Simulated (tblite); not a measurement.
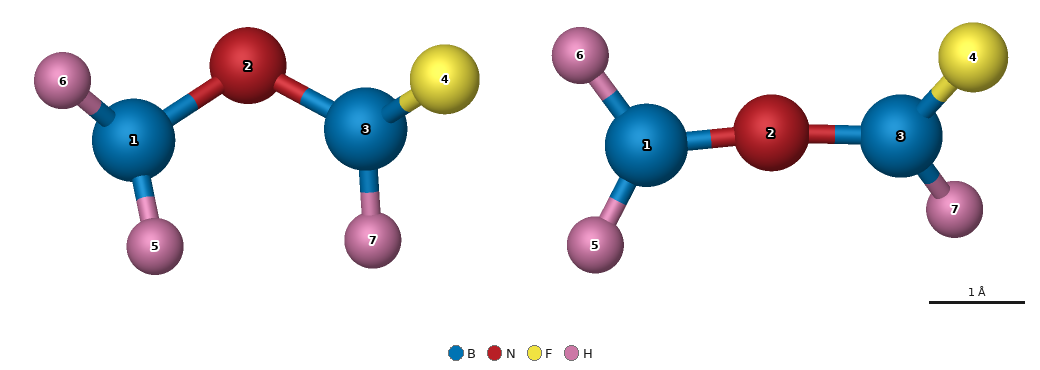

Two geometries of B₂NH₃F (multiplicity 2), drawn at one scale. One is the start of a relaxation, the other its converged end. The picture is a ball-and-stick view, seen at a tilt.

Level of theory: GFN2-xTB geometry optimisation, gas phase in tblite. 

> Which one is relaxed?

The right one is the relaxed one. Over 53 geometry steps the energy falls by 195.8 kJ/mol. The largest move after the best rigid fit is that of N2, 1.00 Å. By element the largest moves are N 1.00 Å, H 0.85 Å, F 0.34 Å, B 0.26 Å. Near-neighbour distances that change, for instance: B1–N2 1.531 → 1.323 Å, N2–B3 1.499 → 1.366 Å, B3–F4 1.448 → 1.332 Å, B1–H5 1.188 → 1.179 Å. Among the angles between lasting bonds that change: B1–N2–B3 107.6° → 172.9°, N2–B1–H5 115.5° → 122.8°, N2–B3–H7 115.4° → 121.7°. Cost: 0.16 s on 1 thread of Arm Neoverse V1, with other jobs on the host.
